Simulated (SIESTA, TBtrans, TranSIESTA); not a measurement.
# Transport through 4 layers of CaO(001) between Ta(100) leads (relaxed at zero bias, lead layers held), part 4 of 4

Which level of theory is enough for the transmission of 4 layers of CaO(001) between Ta(100) leads (relaxed at zero bias, lead layers held)? The current runs along the third cell vector; the first and last atoms are layers of the leads.

SIESTA 5.4.2, TranSIESTA 5.4.2 and TBtrans 5.4.2; PBE, numerical atomic orbitals (DZP), PseudoDojo norm-conserving files converted to PSML; other levels are named step by step (the session's first sound run).

So far, conductance (G₀): step 5 (transmission at zero bias) 1.0e-4; step 7 (case periodic cell) 9.1e-5; step 9 (case basis SZP, periodic cell) 2.7e-4.

## Step 10: Self-consistent junction, 0 V, case functional LDA, periodic cell

This step: LDA, numerical atomic orbitals (DZP), PseudoDojo norm-conserving files converted to PSML; periodic run of the junction (SIESTA 5.4.2).

Changed here: functional LDA, periodic cell. The functional moves the levels of the channel against the Fermi level. The electrode was run again at this level first.

Contents of DEV.fdf:

```
SystemLabel DEV
NumberOfAtoms 20
NumberOfSpecies 3
%block ChemicalSpeciesLabel
  1 73 Ta
  2 8 O
  3 20 Ca
%endblock ChemicalSpeciesLabel
LatticeConstant 1.0 Ang
%block LatticeVectors
  3.320000 0.000000 0.000000
  0.000000 3.320000 0.000000
  0.000000 0.000000 29.980000
%endblock LatticeVectors
AtomicCoordinatesFormat Ang
%block AtomicCoordinatesAndAtomicSpecies
  0.000000 0.000000 0.830000 1
  1.660000 1.660000 2.490000 1
  0.000000 0.000000 4.150000 1
  1.660000 1.660000 5.810000 1
  0.000000 -0.000000 7.489552 1
  1.660000 1.660000 8.880706 1
  1.660000 1.660000 11.224863 2
  -0.000000 -0.000000 11.172694 3
  -0.000000 -0.000000 13.724969 2
  1.660000 1.660000 13.729278 3
  1.660000 1.660000 16.254879 2
  0.000000 -0.000000 16.250936 3
  -0.000000 -0.000000 18.754915 2
  1.660000 1.660000 18.807401 3
  -0.000000 -0.000000 21.099097 1
  1.660000 1.660000 22.490498 1
  0.000000 0.000000 24.170000 1
  1.660000 1.660000 25.830000 1
  0.000000 0.000000 27.490000 1
  1.660000 1.660000 29.150000 1
%endblock AtomicCoordinatesAndAtomicSpecies
XC.Functional LDA
XC.Authors PW92
PAO.BasisSize DZP
PAO.EnergyShift 0.01 Ry
PAO.SplitNorm 0.15
Mesh.Cutoff 300 Ry
ElectronicTemperature 300 K
Spin non-polarized
MaxSCFIterations 200
SCF.MustConverge true
SCF.DM.Tolerance 0.0001
SCF.H.Tolerance 0.001 eV
SCF.Mixer.Method Pulay
SCF.Mixer.Weight 0.05
SCF.Mixer.History 10
WriteMullikenPop 1
%block kgrid.MonkhorstPack
  8 0 0 0.0
  0 8 0 0.0
  0 0 2 0.0
%endblock kgrid.MonkhorstPack
%block TS.Elecs
  Left
  Right
%endblock TS.Elecs
%block TS.Elec.Left
  HS ELEC.TSHS
  DM-init bulk
  chemical-potential Left
  semi-inf-direction -A3
  electrode-position 1
  bulk true
  Eta 0.0001 eV
  Out-of-core true
  tbt.Out-of-core false
%endblock TS.Elec.Left
%block TS.Elec.Right
  HS ELEC.TSHS
  DM-init bulk
  chemical-potential Right
  semi-inf-direction +A3
  electrode-position end -1
  bulk true
  Eta 0.0001 eV
  Out-of-core true
  tbt.Out-of-core false
%endblock TS.Elec.Right
%block TS.ChemPots
  Left
  Right
%endblock TS.ChemPots
%block TS.ChemPot.Left
  mu V/2
  contour.eq
    begin
      C-Left
      T-Left
    end
%endblock TS.ChemPot.Left
%block TS.Contour.C-Left
  part circle
  from -90.0 eV + V/2 to -10 kT + V/2
  points 40
  method g-legendre
%endblock TS.Contour.C-Left
%block TS.Contour.T-Left
  part tail
  from prev to inf
  points 10
  method g-fermi
%endblock TS.Contour.T-Left
%block TS.ChemPot.Right
  mu -V/2
  contour.eq
    begin
      C-Right
      T-Right
    end
%endblock TS.ChemPot.Right
%block TS.Contour.C-Right
  part circle
  from -90.0 eV - V/2 to -10 kT - V/2
  points 40
  method g-legendre
%endblock TS.Contour.C-Right
%block TS.Contour.T-Right
  part tail
  from prev to inf
  points 10
  method g-fermi
%endblock TS.Contour.T-Right
TS.Elecs.Neglect.Principal true
TS.Contours.Eq.Pole 2.5 eV
%block TS.Contours.nEq
  neq
%endblock TS.Contours.nEq
%block TS.Contour.nEq.neq
  part line
  from -|V|/2 - 5 kT to |V|/2 + 5 kT
  delta 0.02 eV
  method mid-rule
%endblock TS.Contour.nEq.neq
Diag.ParallelOverK true
SaveElectrostaticPotential true
DM.UseSaveDM true
SolutionMethod diagon
TS.HS.Save true
```

Launch:

```bash
$ OMP_NUM_THREADS=1 mpirun -n 4 siesta DEV.fdf > lda.scf0.out
```

Log:

```text
[...]
initatomlists: Number of atoms, orbitals, and projectors:     20   316   508
siesta: k-grid: Number of k-points = 77
Attempting to read DM from file... Failed...
InitMesh: MESH = 36 x 36 x 320 = 414720
[...]
iscf     Eharris(eV)        E_KS(eV)     FreeEng(eV)     dDmax    Ef(eV) dHmax(eV)
[...]
scf:   24   -27278.255057   -27278.255059   -27278.281346  0.000076 -3.857867  0.001592
   scf:   25   -27278.255058   -27278.255059   -27278.281346  0.000054 -3.857877  0.001433
   scf:   26   -27278.255055   -27278.255057   -27278.281347  0.000151 -3.857944  0.000571
   scf:   27   -27278.255055   -27278.255056   -27278.281347  0.000053 -3.857949  0.000390
[...]
SCF Convergence by DM+H criterion
max |DM_out - DM_in|         :     0.0000532322
max |H_out - H_in|      (eV) :     0.0003895292
SCF cycle converged after 27 iterations
siesta:         Total =  -27278.255056
siesta:         Fermi =      -3.857949
Job completed
```

Run time: 1.8 min. Hardware: 4 MPI ranks of Arm Neoverse V1, shared host; peak memory 1.1 GiB.

The potential energy less E_F, planar mean oscillates, so the rows of the table below give means over windows of 2.5 Å about each position, cut where the curve ends. Its first 14 maxima inside the range that stand out by 2 % of the span (Å: eV): 1.7: -6.58, 3.3: -6.60, 5.0: -6.63, 6.7: -6.32, 8.2: -11.6, 10.0: -2.05, 12.5: -1.75, 15.0: -1.90, 17.5: -1.75, 20.0: -2.05, 21.8: -11.6, 23.3: -6.32, 25.0: -6.63, 26.7: -6.60. Its first 14 minima: 0.8: -20.0, 2.5: -19.8, 4.1: -19.9, 5.8: -20.1, 7.5: -20.3, 8.9: -20.6, 11.1: -23.1, 13.8: -23.2, 16.2: -23.2, 18.8: -23.1, 21.1: -20.6, 22.5: -20.3, 24.2: -20.1, 25.9: -19.9.

Electrostatic, planar mean. The potential energy less E_F, planar mean by z; means over each step:

```csv
z (Å),"potential energy less E_F, planar mean (eV)"
0.0,-14.4
2.5,-11.6
5.0,-14.4
7.5,-13.6
10.0,-10.7
12.5,-9.17
15.0,-9.41
17.5,-9.15
20.0,-10.7
22.5,-13.6
25.0,-14.5
27.5,-11.6
```

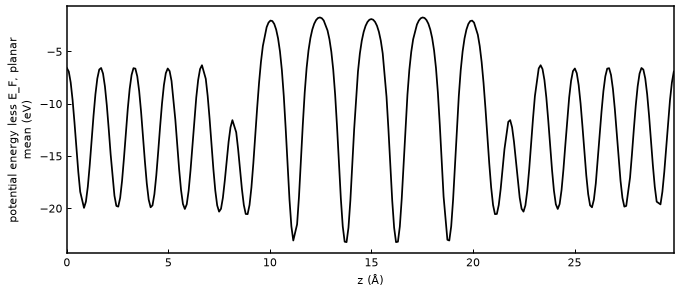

Potential energy less E_F, planar mean, plotted against z.

Counted from each run's Fermi level, the end layer's on-site energies lie 0.048 eV from those of the bulk electrode, a small step on average. The largest force on an atom between the electrode layers is 0.33 eV/Å.

## Step 11: Transmission at zero bias, case functional LDA, periodic cell

This step: LDA, numerical atomic orbitals (DZP), PseudoDojo norm-conserving files converted to PSML; Hamiltonian of the periodic cell between leads' self-energies (TBtrans 5.4.2).

Contents of TBT.fdf:

```
TS.Voltage 0 eV
TBT.HS DEV.TSHS
%block TBT.k
  16 0 0 0.0
  0 16 0 0.0
  0 0 1 0.0
%endblock TBT.k
%block TBT.Contour.line
  from -0.62 eV to 0.62 eV
  delta 0.04 eV
  method mid-rule
%endblock TBT.Contour.line
TBT.T.Bulk true
TBT.DOS.Gf true
TBT.T.Eig 0
TBT.Elecs.Eta 0.0001 eV
%include DEV.fdf
```

Launch:

```bash
$ OMP_NUM_THREADS=1 mpirun -n 4 tbtrans TBT.fdf > lda.tbt0.out
```

Log:

```text
[set-up: chosen lines alone; mixer, timer, moment and ruler lines and repeats of a warning are left out throughout]
                           *  WELCOME TO TBtrans  *
reinit: Reading from file TBT.fdf
reinit: System Label: DEV
tbt: Number of transport k-points = 130
tbt: Electronic temperature (reference)             =  300.0000 K
tbt: No applied bias
tbt:           >> Electrodes <<
tbt: >> Left
tbt:   Chemical shift                               =    0.000000 eV
tbt:   Electronic temperature                       =  300.000000 K
[...]
tbt:   Chemical shift                               =    0.000000 eV
tbt:   Electronic temperature                       =  300.000000 K
tbt:   Electrode self-energy imaginary Eta          =  0.1000E-03 eV
ts:              >> TBtrans contour <<
 Left principal cell is perfect!
 Right principal cell is perfect!
Region (12): [A]-device
  [ 5 -- 16 ]
  [ 1 -- 4 ]
  [ 17 -- 20 ]
  [ 12 -- 16 ]
Region (3): [TRI] device region
tbt: [memory] sum of electrode and sparse: 10.090 MB
tbt: Estimated file size of DEV.TBT.nc: 4.912 MB
[...]
Currents (ensure entire Fermi function window):
Left -> Right, V [V] / I [A]:  0.00000     V /  0.00000     A
Left -> Right, V [V] / P [W]:  0.00000     V /  0.00000     W
```

Wall time 62 s (4 MPI ranks); peak memory 0.21 GiB.

One spin. Table of transmission by energy, zero at the Fermi level:

| energy (eV) | transmission |
| --- | --- |
| -0.600 | 4.3e-5 |
| -0.520 | 6.2e-4 |
| -0.400 | 4.9e-5 |
| -0.320 | 3.5e-4 |
| -0.240 | 7.8e-5 |
| -0.120 | 6.7e-5 |
| -0.040 | 1.7e-4 |
| 0.000 | 1.4e-4 |
| 0.040 | 1.4e-4 |
| 0.120 | 1.9e-4 |
| 0.240 | 0.0136 |
| 0.320 | 5.3e-4 |
| 0.360 | 0.0266 |
| 0.400 | 0.0162 |
| 0.520 | 0.0142 |
| 0.600 | 0.00245 |

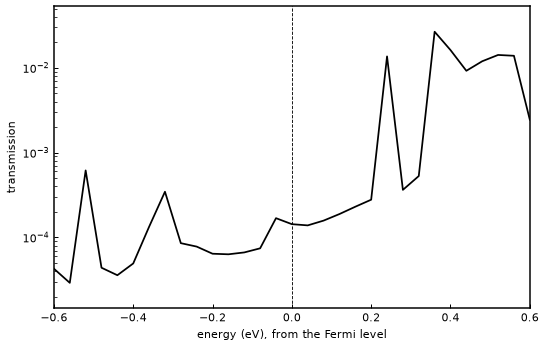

Transmission against energy.

The conductance is 1.4e-4 G0, 44 % over that of the case PBE, DZP. Per area that is a resistance of 9.90 Ω µm².

## Step 12: Self-consistent junction, 0 V (run 2)

This step: PBE, numerical atomic orbitals (DZP), PseudoDojo norm-conserving files converted to PSML; periodic run of the junction (SIESTA 5.4.2).

 The transverse mesh named in this case acts in the transmission step alone.

Edit DEV.fdf of step 10 so:

```diff
@@ -37,4 +37,4 @@
 %endblock AtomicCoordinatesAndAtomicSpecies
-XC.Functional LDA
-XC.Authors PW92
+XC.Functional GGA
+XC.Authors PBE
 PAO.BasisSize DZP
```

Launch:

```bash
$ OMP_NUM_THREADS=1 mpirun -n 4 siesta DEV.fdf > dense.scf0.out
```

Log:

```text
[...]
initatomlists: Number of atoms, orbitals, and projectors:     20   316   508
siesta: k-grid: Number of k-points = 77
Attempting to read DM from file... Failed...
InitMesh: MESH = 36 x 36 x 320 = 414720
[...]
iscf     Eharris(eV)        E_KS(eV)     FreeEng(eV)     dDmax    Ef(eV) dHmax(eV)
[...]
scf:   24   -27265.204627   -27265.204626   -27265.234252  0.000097 -3.656813  0.002244
   scf:   25   -27265.204627   -27265.204627   -27265.234253  0.000062 -3.656869  0.001815
   scf:   26   -27265.204629   -27265.204628   -27265.234254  0.000138 -3.656834  0.001654
   scf:   27   -27265.204629   -27265.204628   -27265.234254  0.000045 -3.656863  0.000776
[...]
SCF Convergence by DM+H criterion
max |DM_out - DM_in|         :     0.0000454044
max |H_out - H_in|      (eV) :     0.0007760110
SCF cycle converged after 27 iterations
siesta:         Total =  -27265.204628
siesta:         Fermi =      -3.656863
Job completed
```

It took 1.9 min on 4 MPI ranks; peak memory 1.1 GiB.

The potential energy less E_F, planar mean oscillates, so the rows of the table below give means over windows of 2.5 Å about each position, cut where the curve ends. Its first 14 maxima inside the range that stand out by 2 % of the span (Å: eV): 1.7: -6.95, 3.3: -6.97, 5.0: -7.00, 6.7: -6.69, 8.2: -12.0, 10.0: -2.40, 12.5: -2.20, 15.0: -2.35, 17.5: -2.20, 20.0: -2.40, 21.8: -11.9, 23.3: -6.69, 25.0: -7.00, 26.7: -6.97. Its first 14 minima: 0.8: -20.4, 2.5: -20.2, 4.1: -20.3, 5.8: -20.5, 7.5: -20.7, 8.9: -20.9, 11.1: -23.5, 13.8: -23.7, 16.2: -23.7, 18.8: -23.5, 21.1: -20.9, 22.5: -20.7, 24.2: -20.5, 25.9: -20.3.

Electrostatic, planar mean. Table of potential energy less E_F, planar mean by z; means over each step:

```
z (Å)  potential energy less E_F, planar mean (eV)
  0.0                                        -14.8
  2.5                                        -12.0
  5.0                                        -14.8
  7.5                                        -14.0
 10.0                                        -11.1
 12.5                                        -9.58
 15.0                                        -9.82
 17.5                                        -9.56
 20.0                                        -11.1
 22.5                                        -13.9
 25.0                                        -14.8
 27.5                                        -11.9
```

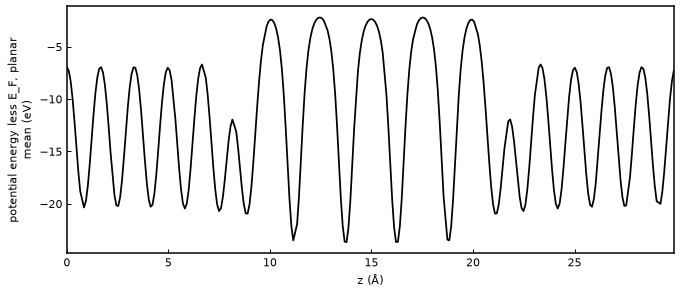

Potential energy less E_F, planar mean against z.

Counted from each run's Fermi level, the end layer's on-site energies lie 0.037 eV from those of the bulk electrode, a small step on average.

## Step 13: T(E) at 0 V

This step: PBE, numerical atomic orbitals (DZP), PseudoDojo norm-conserving files converted to PSML; Hamiltonian of the periodic cell between leads' self-energies (TBtrans 5.4.2).

Edit TBT.fdf of step 11 so:

```diff
@@ -3,4 +3,4 @@
 %block TBT.k
-  16 0 0 0.0
-  0 16 0 0.0
+  32 0 0 0.0
+  0 32 0 0.0
   0 0 1 0.0
```

Launch:

```bash
$ OMP_NUM_THREADS=1 mpirun -n 4 tbtrans TBT.fdf > dense.tbt0.out
```

Log:

```text
[set-up: chosen lines alone; mixer, timer, moment and ruler lines and repeats of a warning are left out throughout]
                           *  WELCOME TO TBtrans  *
reinit: Reading from file TBT.fdf
reinit: System Label: DEV
tbt: Number of transport k-points = 514
tbt: Electronic temperature (reference)             =  300.0000 K
tbt: No applied bias
tbt:           >> Electrodes <<
tbt: >> Left
tbt:   Chemical shift                               =    0.000000 eV
tbt:   Electronic temperature                       =  300.000000 K
[...]
tbt:   Chemical shift                               =    0.000000 eV
tbt:   Electronic temperature                       =  300.000000 K
tbt:   Electrode self-energy imaginary Eta          =  0.1000E-03 eV
ts:              >> TBtrans contour <<
 Left principal cell is perfect!
 Right principal cell is perfect!
Region (12): [A]-device
  [ 5 -- 16 ]
  [ 1 -- 4 ]
  [ 17 -- 20 ]
  [ 12 -- 16 ]
Region (3): [TRI] device region
tbt: [memory] sum of electrode and sparse: 10.171 MB
tbt: Estimated file size of DEV.TBT.nc: 19.411 MB
[...]
Currents (ensure entire Fermi function window):
Left -> Right, V [V] / I [A]:  0.00000     V /  0.00000     A
Left -> Right, V [V] / P [W]:  0.00000     V /  0.00000     W
```

It took 4.1 min on 4 MPI ranks; peak memory 0.22 GiB.

One spin. Transmission against energy, zero at the Fermi level:

```csv
energy (eV),transmission
-0.600,4.4e-5
-0.560,0.00364
-0.480,5.6e-5
-0.440,0.00104
-0.320,1.7e-4
-0.200,5.3e-5
-0.080,5.2e-5
0.000,8.0e-5
0.080,8.2e-5
0.200,1.2e-4
0.320,0.00169
0.480,0.00729
0.600,0.00675
```

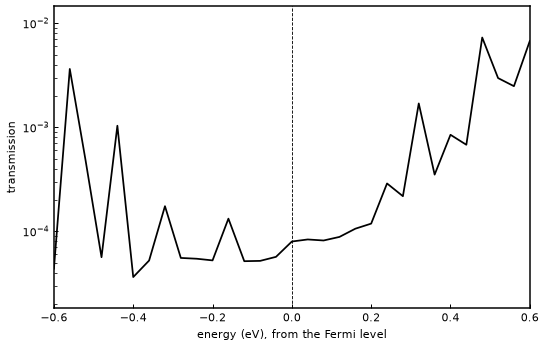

Transmission against energy.

The conductance is 7.3e-5 G0, 27 % under that of the case PBE, DZP. Per area that is a resistance of 19.4 Ω µm².

## Step 14: Levels compared

This step: transmission of one junction over levels of basis, functional and code, with cost (SIESTA post-processed).

The levels are set side by side. They share one geometry, unless a row names other leads, so they differ by the settings that each row names.

Times from shared hosts. Ladder, by row:

```
                                 level  program  T at E_F, sum over listed spins  conductance (G0)  r.m.s. of T(E) from the first row  core-minutes, all zero-bias steps
                              PBE, DZP  TBtrans                          1.60e-4           1.00e-4                                  0                              22.18
                         periodic cell  TBtrans                          1.37e-4           9.10e-5                            7.65e-4                               12.2
              basis SZP, periodic cell  TBtrans                          5.12e-4           2.67e-4                           0.006134                               5.88
         functional LDA, periodic cell  TBtrans                          1.43e-4           1.44e-4                           0.006893                              12.42
periodic cell, transverse k mesh 32×32  TBtrans                          7.98e-5           7.32e-5                           0.001721                              24.76
```

1e-10 stands for smaller values and for energies where a level's lead has no channel. The transmission by energy, zero at the Fermi level:

```
energy (eV)  PBE, DZP  periodic cell  basis SZP, periodic cell  functional LDA, periodic cell  periodic cell, transverse k mesh …
     -0.600    8.8e-5         3.3e-5                    2.9e-5                         4.3e-5                              4.4e-5
     -0.520    5.0e-5        0.00178                    3.0e-4                         6.2e-4                              4.8e-4
     -0.400    3.6e-5         3.7e-5                    4.0e-5                         4.9e-5                              3.6e-5
     -0.320    3.0e-4         2.5e-4                    3.3e-4                         3.5e-4                              1.7e-4
     -0.200    5.5e-5         4.1e-5                    6.7e-5                         6.4e-5                              5.3e-5
     -0.120    4.7e-5         4.4e-5                    7.3e-5                         6.7e-5                              5.2e-5
      0.000    1.6e-4         1.4e-4                    5.1e-4                         1.4e-4                              8.0e-5
      0.120    9.7e-5         9.9e-5                    3.0e-4                         1.9e-4                              8.8e-5
      0.200    1.3e-4         1.4e-4                    5.3e-4                         2.8e-4                              1.2e-4
      0.320    3.8e-4         1.7e-4                   0.00160                         5.3e-4                             0.00169
      0.400    2.9e-4        0.00105                    0.0244                         0.0162                              8.5e-4
      0.480   0.00247        0.00346                   0.00249                         0.0119                             0.00729
      0.600    0.0114        0.00837                   0.00160                        0.00245                             0.00675
```

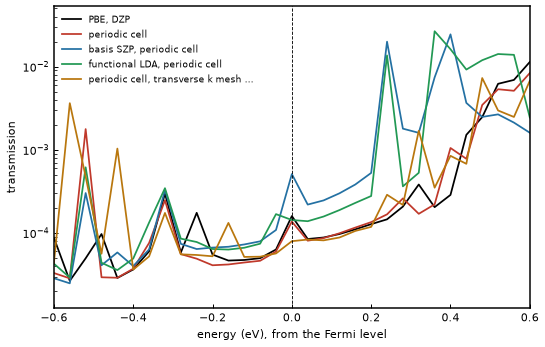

Transmission, plotted against energy.

## Step 15: Summary of results

```
conductance, PBE, DZP                                                                : 1.0e-4 G₀
conductance, periodic cell                                                           : 9.1e-5 G₀
conductance, basis SZP, periodic cell                                                : 2.7e-4 G₀
conductance, functional LDA, periodic cell                                           : 1.4e-4 G₀
conductance, periodic cell, transverse k mesh 32×32                                  : 7.3e-5 G₀
largest force component left on a free atom in the relaxation shown, at its settings : 0.0457 eV/Å
```

What this shows: The conductance is 1.0e-4 G0 by PBE, DZP and spans 7.3e-5 (periodic cell, transverse k mesh 32×32) to 2.7e-4 G0 (basis SZP, periodic cell) over the 5 levels of the ladder counted here; side tests aren't counted. So the choice decides the result. In the case PBE, DZP the junction passes 0.0039 % of what the lead's channels allow, which is tunnelling. Among rungs that give a conductance the cost spans 5.9 to 25 core-minutes on shared hosts, where costs within about 30 % count as alike and the number of cycles enters too; among the ladder's rungs the cheapest within 10 % of the conductance by PBE, DZP is periodic cell, a match at the Fermi level that need not hold over the whole curve. In the case basis SZP, periodic cell T(E) doesn't run one way near the Fermi level; it lies from 7.9e-5 to 5.1e-4 within 0.08 eV. T(E) is not on one transverse mesh throughout (16×16 and 32×32), so differences between cases hold the meshes' errors too. TranSIESTA warns that the electrodes have fewer than the 20 k-points along the current that it recommends. The first level has open boundaries; rungs on a periodic cell are best compared with each other, since against an open run the change of boundary enters too. The barrier is strained to the lead's lattice, with one termination and registry; semilocal functionals give it too small a gap. Spin-orbit coupling is left out. Of the session's 17 records, 4 are not shown: repeated electrode runs and relaxations, cycles of the same form as earlier ones, some side tests of settings, or summaries that rest on unsound runs.

[Logs are printed without paths, hosts, clocks, repeated set-up lines and the standing remarks that a program may print on its own settings, such as how far it seeks lower states.]

[Hosts, paths, dates, database ids (printed as entryN), source tags and the programs' standing remarks are cut or masked in the printed files.]

[The hand estimate by Mott's formula is printed only where it lies within 25 % of the full integral.]
